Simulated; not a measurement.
# CH₆OSSn: geometry optimisation

Aim: relax CH₆OSSn at this level.

The runs use an electronic-structure code; RKS PBE0-D4/def2-SVP.

### Step 1. Starting geometry

SMILES `C[O][SnH2][SH]`, 10 atoms, charge 0, spin multiplicity 1.

Atoms are counted from 1 here; the program's logs count them from 0.

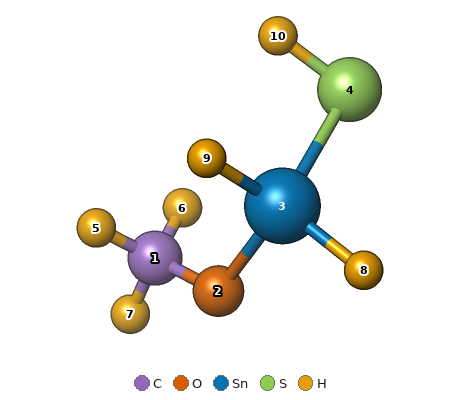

Start geometry, drawn with carbon purple, oxygen orange, tin blue, sulfur green, hydrogen amber; atoms are numbered from 1 in the order of the file.

Geometry (Å):

```xyz
10

C    -1.0374    1.2796   -0.1363
O    -1.2736   -0.0726    0.1920
Sn    0.2996   -1.2950    0.4961
S     1.7852   -1.1875   -1.4438
H    -0.5347    1.8536    0.6825
H    -0.4206    1.4050   -1.0596
H    -2.0181    1.7694   -0.3235
H    -0.4284   -2.8482    0.5826
H     1.1667   -0.7508    1.8951
H     2.5445   -0.2046   -0.8822
```

### Step 2. Relaxation

The input, input.yaml:

```yaml
crystal:
  periodic: [false, false, false]
  atoms:
    - { symbol: C, position_ang: [-1.037382, 1.27963, -0.136349] }
    - { symbol: O, position_ang: [-1.273577, -0.072573, 0.19198] }
    - { symbol: Sn, position_ang: [0.299559, -1.295033, 0.496067] }
    - { symbol: S, position_ang: [1.785226, -1.187484, -1.443821] }
    - { symbol: H, position_ang: [-0.534655, 1.853587, 0.682537] }
    - { symbol: H, position_ang: [-0.420645, 1.404956, -1.0596] }
    - { symbol: H, position_ang: [-2.018107, 1.769418, -0.323545] }
    - { symbol: H, position_ang: [-0.428429, -2.848223, 0.582589] }
    - { symbol: H, position_ang: [1.16666, -0.750847, 1.895141] }
    - { symbol: H, position_ang: [2.544549, -0.204631, -0.8822] }
basis:
  gaussian: { orbitals: def2-SVP }
hamiltonian:
  xc: pbe0
  dispersion: d4
output:
  forces: true
relax:
  f_tol: 0.003
  max_steps: 120
```

Run with:

```bash
$ dft run input.yaml --threads 1 --pin off --max-ram 2560MiB --backend cpu --events-out ev --progress --plain --runs-dir out
```

The log of the run:

```text
Warning: RAYON_NUM_THREADS=1 ignored (pool sized by the plan → 1); use --threads N
The last accepted step is kept in <dir> (removed where the run ends without a failure and the disk answers)
Engine: dft, x86_64-unknown-linux-gnu
Functional definition: PBE0
  parameter a = 0.25
  parameter kappa = 0.804
  parameter beta = 0.06672455060314922
  exchange = (1 - a)*pbe_x(kappa = kappa, mu = beta*pi^2/3) + a*exact_x
  correlation = pbe_c(beta = beta)
1173 factors; integrals over basis functions are off by at most 3.2e-4 eV
mean field evaluation 1: about -19830.9038 eV, gradient 4.7e1 eV
mean field evaluation 2: about -19812.1597 eV, gradient 1.0e2 eV
mean field evaluation 4: about -19835.6182 eV, gradient 5.7e0 eV
mean field evaluation 8: about -19835.7274 eV, gradient 9.5e-2 eV
mean field evaluation 16: about -19835.7275 eV, gradient 1.3e-5 eV
mean field -19835.72747274 eV, -728.9495394842 hartree, gradient 1.3e-5 eV, S^2 0.000000; 0 other end points of the search recorded, 0 dependent functions left out
the calculation of the forces begins
reference -19835.72750324 eV, -728.9495406052 hartree; 29, 29 occupied and 73, 73 virtual orbitals, 1173 factors
relax step   1: F+E_penalty+E_count = -19835.91117153 eV  Δ(F+E_penalty+E_count) = +0.000e0 eV  max|allowed force component| = 5.801e-1 eV/Å  Δτ_max = 0.0000 Å  (27 SCF iters, accepted)
these checks for a lower state are left out or cut short: starts, cluster_reference, orbital_swaps, neighbouring_geometries, increment
1173 factors; integrals over basis functions are off by at most 3.1e-4 eV
mean field -19835.74647083 eV, -728.9502376511 hartree, gradient 9.8e-6 eV, S^2 0.000000; 0 other end points of the search recorded, 0 dependent functions left out
the calculation of the forces begins
reference -19835.74650128 eV, -728.9502387703 hartree; 29, 29 occupied and 73, 73 virtual orbitals, 1173 factors
relax step   2: F+E_penalty+E_count = -19835.93258821 eV  Δ(F+E_penalty+E_count) = -2.142e-2 eV  max|allowed force component| = 1.996e-1 eV/Å  Δτ_max = 0.0544 Å  (30 SCF iters, accepted)
these checks for a lower state are left out or cut short: starts, cluster_reference, orbital_swaps, neighbouring_geometries, increment
1173 factors; integrals over basis functions are off by at most 3.1e-4 eV
mean field -19835.75057366 eV, -728.9503884274 hartree, gradient 9.7e-6 eV, S^2 0.000000; 0 other end points of the search recorded, 0 dependent functions left out
the calculation of the forces begins
reference -19835.75060401 eV, -728.9503895429 hartree; 29, 29 occupied and 73, 73 virtual orbitals, 1173 factors
relax step   3: F+E_penalty+E_count = -19835.93647076 eV  Δ(F+E_penalty+E_count) = -3.883e-3 eV  max|allowed force component| = 1.147e-1 eV/Å  Δτ_max = 0.0421 Å  (31 SCF iters, accepted)
these checks for a lower state are left out or cut short: starts, cluster_reference, orbital_swaps, neighbouring_geometries, increment
1173 factors; integrals over basis functions are off by at most 3.1e-4 eV
mean field evaluation 32: about -19835.7115 eV, gradient 3.0e-2 eV
mean field -19835.75023120 eV, -728.9503758423 hartree, gradient 9.9e-6 eV, S^2 0.000000; 0 other end points of the search recorded, 0 dependent functions left out
the calculation of the forces begins
reference -19835.75026167 eV, -728.9503769619 hartree; 29, 29 occupied and 73, 73 virtual orbitals, 1173 factors
relax step   4: F+E_penalty+E_count = -19835.93478037 eV  Δ(F+E_penalty+E_count) = +1.690e-3 eV  max|allowed force component| = 1.684e-1 eV/Å  Δτ_max = 0.0657 Å  (30 SCF iters, rejected (line search))
these checks for a lower state are left out or cut short: starts, cluster_reference, orbital_swaps, neighbouring_geometries, increment
1173 factors; integrals over basis functions are off by at most 3.1e-4 eV
mean field -19835.75406852 eV, -728.9505168611 hartree, gradient 9.8e-6 eV, S^2 0.000000; 0 other end points of the search recorded, 0 dependent functions left out
the calculation of the forces begins
reference -19835.75409895 eV, -728.9505179794 hartree; 29, 29 occupied and 73, 73 virtual orbitals, 1173 factors
relax step   5: F+E_penalty+E_count = -19835.93937685 eV  Δ(F+E_penalty+E_count) = -2.906e-3 eV  max|allowed force component| = 8.632e-3 eV/Å  Δτ_max = 0.0304 Å  (31 SCF iters, accepted)
these checks for a lower state are left out or cut short: starts, cluster_reference, orbital_swaps, neighbouring_geometries, increment
1173 factors; integrals over basis functions are off by at most 3.1e-4 eV
mean field -19835.75412015 eV, -728.9505187586 hartree, gradient 1.2e-5 eV, S^2 0.000000; 0 other end points of the search recorded, 0 dependent functions left out
the calculation of the forces begins
reference -19835.75415059 eV, -728.9505198772 hartree; 29, 29 occupied and 73, 73 virtual orbitals, 1173 factors
relax step   6: F+E_penalty+E_count = -19835.93944129 eV  Δ(F+E_penalty+E_count) = -6.444e-5 eV  max|allowed force component| = 9.263e-3 eV/Å  Δτ_max = 0.0062 Å  (23 SCF iters, accepted)
these checks for a lower state are left out or cut short: starts, cluster_reference, orbital_swaps, neighbouring_geometries, increment
1173 factors; integrals over basis functions are off by at most 3.1e-4 eV
mean field -19835.75414472 eV, -728.9505196616 hartree, gradient 8.4e-6 eV, S^2 0.000000; 0 other end points of the search recorded, 0 dependent functions left out
the calculation of the forces begins
reference -19835.75417517 eV, -728.9505207802 hartree; 29, 29 occupied and 73, 73 virtual orbitals, 1173 factors
relax step   7: F+E_penalty+E_count = -19835.93947265 eV  Δ(F+E_penalty+E_count) = -3.135e-5 eV  max|allowed force component| = 7.255e-3 eV/Å  Δτ_max = 0.0044 Å  (24 SCF iters, accepted)
these checks for a lower state are left out or cut short: starts, cluster_reference, orbital_swaps, neighbouring_geometries, increment
1173 factors; integrals over basis functions are off by at most 3.1e-4 eV
mean field -19835.75412427 eV, -728.9505189100 hartree, gradient 8.6e-6 eV, S^2 0.000000; 0 other end points of the search recorded, 0 dependent functions left out
the calculation of the forces begins
reference -19835.75415472 eV, -728.9505200287 hartree; 29, 29 occupied and 73, 73 virtual orbitals, 1173 factors
relax step   8: F+E_penalty+E_count = -19835.93952886 eV  Δ(F+E_penalty+E_count) = -5.621e-5 eV  max|allowed force component| = 8.286e-3 eV/Å  Δτ_max = 0.0100 Å  (23 SCF iters, accepted)
these checks for a lower state are left out or cut short: starts, cluster_reference, orbital_swaps, neighbouring_geometries, increment
1173 factors; integrals over basis functions are off by at most 3.1e-4 eV
mean field evaluation 64: about -19835.7529 eV, gradient 5.4e-1 eV
mean field -19835.75399067 eV, -728.9505140002 hartree, gradient 1.4e-5 eV, S^2 0.000000; 0 other end points of the search recorded, 0 dependent functions left out
the calculation of the forces begins
reference -19835.75402110 eV, -728.9505151186 hartree; 29, 29 occupied and 73, 73 virtual orbitals, 1173 factors
relax step   9: F+E_penalty+E_count = -19835.93958746 eV  Δ(F+E_penalty+E_count) = -5.860e-5 eV  max|allowed force component| = 1.001e-2 eV/Å  Δτ_max = 0.0105 Å  (23 SCF iters, accepted)
these checks for a lower state are left out or cut short: starts, cluster_reference, orbital_swaps, neighbouring_geometries, increment
1173 factors; integrals over basis functions are off by at most 3.1e-4 eV
mean field -19835.75389392 eV, -728.9505104448 hartree, gradient 1.9e-5 eV, S^2 0.000000; 0 other end points of the search recorded, 0 dependent functions left out
the calculation of the forces begins
reference -19835.75392435 eV, -728.9505115629 hartree; 29, 29 occupied and 73, 73 virtual orbitals, 1173 factors
relax step  10: F+E_penalty+E_count = -19835.93961576 eV  Δ(F+E_penalty+E_count) = -2.830e-5 eV  max|allowed force component| = 7.294e-3 eV/Å  Δτ_max = 0.0069 Å  (23 SCF iters, accepted)
these checks for a lower state are left out or cut short: starts, cluster_reference, orbital_swaps, neighbouring_geometries, increment
1173 factors; integrals over basis functions are off by at most 3.1e-4 eV
mean field -19835.75386065 eV, -728.9505092221 hartree, gradient 1.4e-5 eV, S^2 0.000000; 0 other end points of the search recorded, 0 dependent functions left out
the calculation of the forces begins
reference -19835.75389107 eV, -728.9505103399 hartree; 29, 29 occupied and 73, 73 virtual orbitals, 1173 factors
relax step  11: F+E_penalty+E_count = -19835.93962689 eV  Δ(F+E_penalty+E_count) = -1.113e-5 eV  max|allowed force component| = 3.599e-3 eV/Å  Δτ_max = 0.0028 Å  (23 SCF iters, accepted)
these checks for a lower state are left out or cut short: starts, cluster_reference, orbital_swaps, neighbouring_geometries, increment
1173 factors; integrals over basis functions are off by at most 3.1e-4 eV
mean field -19835.75388434 eV, -728.9505100925 hartree, gradient 1.9e-5 eV, S^2 0.000000; 0 other end points of the search recorded, 0 dependent functions left out
the calculation of the forces begins
reference -19835.75391476 eV, -728.9505112104 hartree; 29, 29 occupied and 73, 73 virtual orbitals, 1173 factors
relax step  12: F+E_penalty+E_count = -19835.93963553 eV  Δ(F+E_penalty+E_count) = -8.641e-6 eV  max|allowed force component| = 1.465e-3 eV/Å  Δτ_max = 0.0056 Å  (23 SCF iters, accepted)
these checks for a lower state are left out or cut short: starts, cluster_reference, orbital_swaps, neighbouring_geometries, increment
1173 factors; integrals over basis functions are off by at most 3.1e-4 eV
mean field -19835.75391446 eV, -728.9505111994 hartree, gradient 2.5e-5 eV, S^2 0.000000; 0 other end points of the search recorded, 0 dependent functions left out
the calculation of the forces begins
reference -19835.75394487 eV, -728.9505123172 hartree; 29, 29 occupied and 73, 73 virtual orbitals, 1173 factors
relax step  13: F+E_penalty+E_count = -19835.93963899 eV  Δ(F+E_penalty+E_count) = -3.465e-6 eV  max|allowed force component| = 2.581e-3 eV/Å  Δτ_max = 0.0067 Å  (23 SCF iters, accepted)
these checks for a lower state are left out or cut short: starts, cluster_reference, orbital_swaps, neighbouring_geometries, increment
1173 factors; integrals over basis functions are off by at most 3.1e-4 eV
mean field evaluation 96: about -19835.7539 eV, gradient 1.0e-4 eV
mean field -19835.75390990 eV, -728.9505110320 hartree, gradient 8.2e-6 eV, S^2 0.000000; 0 other end points of the search recorded, 0 dependent functions left out
the calculation of the forces begins
reference -19835.75394032 eV, -728.9505121498 hartree; 29, 29 occupied and 73, 73 virtual orbitals, 1173 factors
relax step  14: F+E_penalty+E_count = -19835.93963834 eV  Δ(F+E_penalty+E_count) = +6.578e-7 eV  max|allowed force component| = 2.587e-3 eV/Å  Δτ_max = 0.0037 Å  (22 SCF iters, accepted)
1173 factors; integrals over basis functions are off by at most 3.1e-4 eV
mean field -19835.75390990 eV, -728.9505110320 hartree, gradient 8.2e-6 eV, S^2 0.000000; 1 other end points of the search recorded, 0 dependent functions left out
the calculation of the forces begins
reference -19835.75394032 eV, -728.9505121498 hartree; 29, 29 occupied and 73, 73 virtual orbitals, 1173 factors
Total energy: -19835.93966875 eV, -728.9573375439 hartree
Atom 0 at    -1.027188     1.274456    -0.139816 Å, force     0.001617     0.001643     0.000131 eV/Å
Atom 1 at    -1.233082    -0.051797     0.245652 Å, force    -0.002500    -0.002587     0.001229 eV/Å
Atom 2 at     0.295682    -1.292801     0.506385 Å, force     0.002439     0.001526    -0.002067 eV/Å
Atom 3 at     1.742614    -1.145995    -1.428466 Å, force     0.000707    -0.000524    -0.001214 eV/Å
Atom 4 at    -0.546341     1.885950     0.651326 Å, force     0.000162     0.000771    -0.000008 eV/Å
Atom 5 at    -0.409068     1.367610    -1.054795 Å, force     0.000398     0.000376    -0.000489 eV/Å
Atom 6 at    -2.005978     1.735328    -0.356751 Å, force    -0.000495    -0.000305    -0.000016 eV/Å
Atom 7 at    -0.430899    -2.829799     0.558754 Å, force     0.000015     0.000216     0.001268 eV/Å
Atom 8 at     1.175640    -0.802068     1.893528 Å, force    -0.001298    -0.000927     0.000400 eV/Å
Atom 9 at     2.521818    -0.192085    -0.873018 Å, force    -0.001046    -0.000189     0.000765 eV/Å
Dipole moment:     0.262708     0.084927     0.280827 e Å
```

Wall time 72 s (1 thread of Intel Xeon 6975P-C (Granite Rapids), shared host); peak memory 0.25 GiB.

The steps of the relaxation: (the energy doesn't fall at every step)

```
step  energy from step 1 (eV)  largest force component (eV/Å)
   1                   0.0000                          0.5801
   2                  -0.0214                          0.1996
   3                  -0.0253                          0.1147
   4                  -0.0236                          0.1684
   5                  -0.0282                          0.0086
   6                  -0.0283                          0.0093
   7                  -0.0283                          0.0073
   8                  -0.0284                          0.0083
   9                  -0.0284                          0.0100
  10                  -0.0284                          0.0073
  11                  -0.0285                          0.0036
  12                  -0.0285                          0.0015
  13                  -0.0285                          0.0026
  14                  -0.0285                          0.0026
```

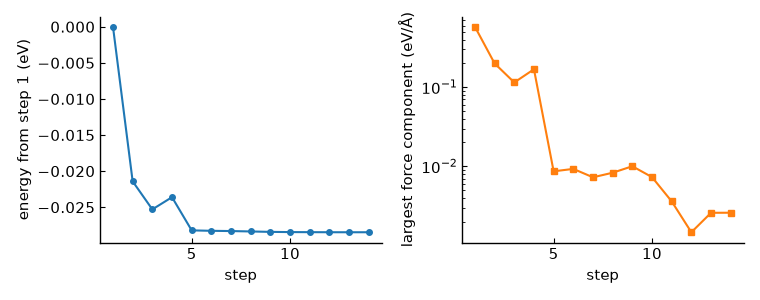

Energy and largest force along the relaxation.

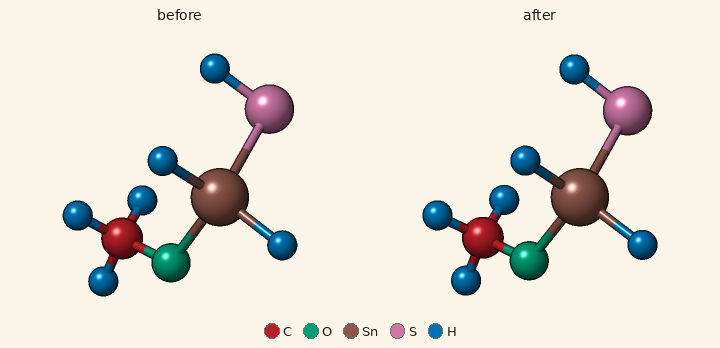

Before and after, at one scale.

Bonds that changed most:

```
  bond  before (Å)  after (Å)  change (Å)
O2–Sn3       2.015      1.986      -0.029
Sn3–S4       2.446      2.420      -0.025
Sn3–H9       1.734      1.714      -0.019
Sn3–H8       1.718      1.701      -0.017
 C1–O2       1.411      1.396      -0.015
S4–H10       1.363      1.351      -0.012
 C1–H5       1.119      1.110      -0.010
 C1–H6       1.117      1.108      -0.009
```

### Step 3. Summary of results

| quantity | value |
| --- | --- |
| energy gained | 0.0285 eV |
| root mean square move | 0.044 Å |
| dipole moment | 1.89 D |

Bond lengths: C1–O2 1.396 Å, C1–H5 1.110 Å, C1–H6 1.108 Å, C1–H7 1.103 Å, O2–Sn3 1.986 Å, Sn3–S4 2.420 Å, Sn3–H8 1.701 Å, Sn3–H9 1.714 Å, S4–H10 1.351 Å. Angles: O2–C1–H5 113.0°, O2–C1–H6 113.0°, O2–C1–H7 108.7°, H5–C1–H6 107.5°, H5–C1–H7 107.1°, H6–C1–H7 107.3°, C1–O2–Sn3 121.1°, O2–Sn3–S4 108.5°, O2–Sn3–H8 103.9°, O2–Sn3–H9 108.8°, S4–Sn3–H8 109.6°, S4–Sn3–H9 108.8°, H8–Sn3–H9 116.9°, Sn3–S4–H10 93.4°. No frequencies were computed here.
